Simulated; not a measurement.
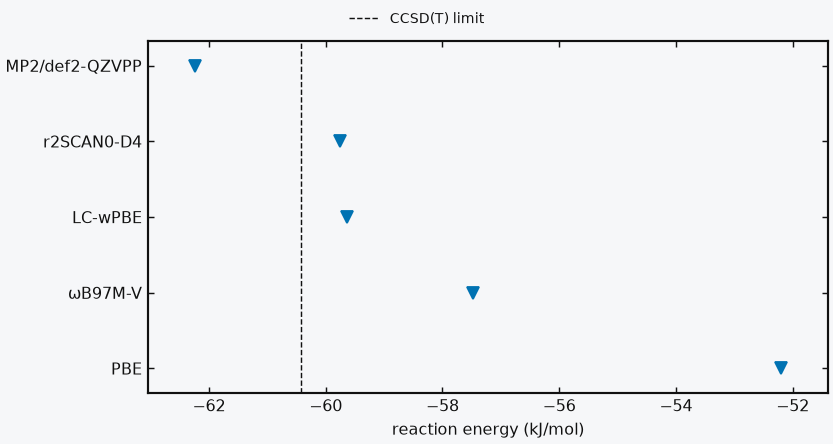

Electronic reaction energy of C₂H₆SZn (CS[CH2][ZnH]) + CH₇NSi (C[SiH2]N) → CH₇NSiZn (C[SiH2][NH][ZnH]) + C₂H₆S (CSC) (SMILES in brackets) at several levels (functionals in def2-TZVPP unless a basis is named), isolated molecules at PBE0-D4 triple-zeta geometries, minima by their frequencies, no zero-point or thermal terms. The line is frozen-core CCSD(T) at the basis limit (MP2 extrapolated from triple and quadruple zeta, plus CCSD(T) less MP2 in a smaller set). Choice of cores on heavy atoms: Zn/Cu 3s3p. No dispersion term is added to LC-wPBE and PBE. The distance of MP2/def2-QZVPP to the limit includes basis error.

Q: What do zero-point energy and temperature add?

A: Zero-point change 2.5 kJ/mol; at 298.15 K and 1 bar the CCSD(T) limit plus thermal terms gives an enthalpy of reaction of −58.8 and a free energy of −55.7 kJ/mol (harmonic PBE0-D4 modes, ideal gas).

Q: Which level comes closest to the line (CCSD(T) limit), and which misses most?

A: Closest r2SCAN0-D4 (−59.8 kJ/mol), against −60.4 kJ/mol; farthest PBE (−52.2 kJ/mol).

Known limits of this run: no scalar relativity up to krypton; one conformer of each flexible molecule.
